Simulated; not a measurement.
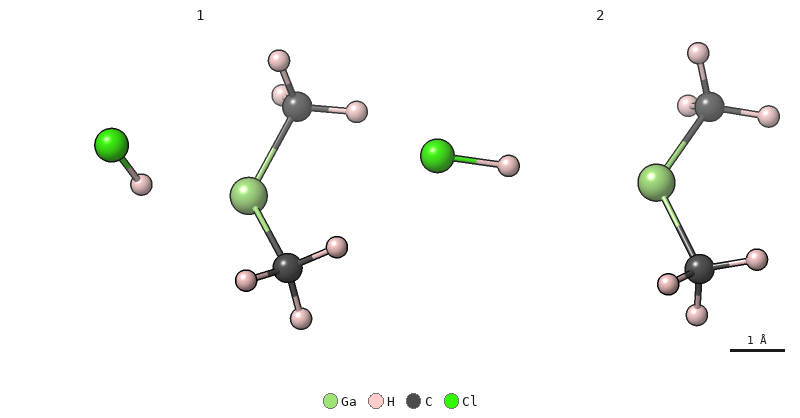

Two geometries of C$_{2}$H$_{7}$ClGa (multiplicity 2), drawn at one scale. One is the start of a relaxation, the other its converged end. The picture is a ball-and-stick view, seen at a tilt.

Level of theory: UKS PBE/def2-SVP. (collinear spin; force threshold 0.03 eV/Å; at most 50 steps)

Which of the two is the end point?

Answer. Structure 1 is the relaxed one. The run was meant to prepare an end point of a later path (reaction) calculation, from a guessed geometry; whether the relaxed structure still is that end point isn't judged here. The atom that moves furthest after the best rigid fit is the Cl atom (1.45 Å). By element the largest moves are Cl 1.45 Å, H 0.83 Å, Ga 0.49 Å, C 0.23 Å. Among the contacts that change: Cl–Ga 4.109 → 2.980 Å, Ga–H 2.763 → 2.006 Å, Cl–H 1.348 → 1.413 Å, C–Ga 2.005 → 1.996 Å. Bond angles that change, for instance: Ga–C–H 109.0° → 111.6°. Among other motions, groups turn about C–Ga by about 25°. The energy falls by 0.129 eV in 16 geometry steps. The largest force component goes from 0.66 to 0.0098 eV/Å. The run took 32 s on 4 threads of Arm Neoverse V1, on a shared host, peak memory 0.2 GiB.

Limits of the set-up: the start holds two separate molecules, 2.8 Å apart at their closest, whose relative position is a soft coordinate and is computed without a dispersion correction.
